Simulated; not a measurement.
# In: the cost of one run

Program: an electronic-structure code. Level of theory: DFT r2SCAN, scalar-relativistic, plane waves, PAW. These are calculated values, not measurements.

### Step 1. Starting point

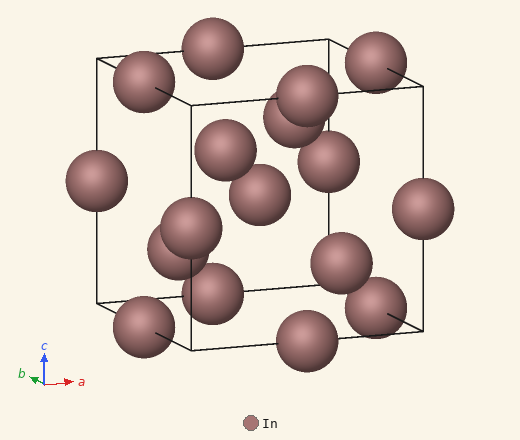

Start, viewed slightly off an axis; indium brown. The cell drawn here is the conventional one.

Structure file:

```
In
1.0
     0.00000    3.11248    3.11248
     3.11248    0.00000    3.11248
     3.11248    3.11248    0.00000
In
2
Direct
  0.50000 0.50000 0.50000
  0.75000 0.75000 0.75000
```

This is candidate A: diamond type (Fd-3m, No. 227).

(A quick probe on a coarse mesh, which set the mesh and smearing, is not shown.)

### Step 3. A loose first relaxation (candidate A)

Contents of input.yaml:

```yaml
crystal:
  lattice:
    - [0.0, 3.1124791717, 3.1124791717]
    - [3.1124791717, 0.0, 3.1124791717]
    - [3.1124791717, 3.1124791717, 0.0]
  atoms:
    - { symbol: In, position: [0.5, 0.5, 0.5] }
    - { symbol: In, position: [0.75, 0.75, 0.75] }
basis:
  ecutwfc: 500
kpoints:
  mp_grid: { grid: [6, 6, 6] }
hamiltonian:
  xc: r2scan
scf:
  occupations: { method: gaussian, width: 0.1 }
  lower_state_search: "off"
output:
  forces: true
  stress: true
  eigenvalues: true
relax:
  adjacent_minimum: "off"
  f_tol: 0.04
  max_steps: 70
  cell: { stress_tol: 0.4 }
```

Q: Estimate wall time and peak memory on 1 thread of an x86-64 CPU, shared host.

About 22 s, with a peak of 0.59 GiB.
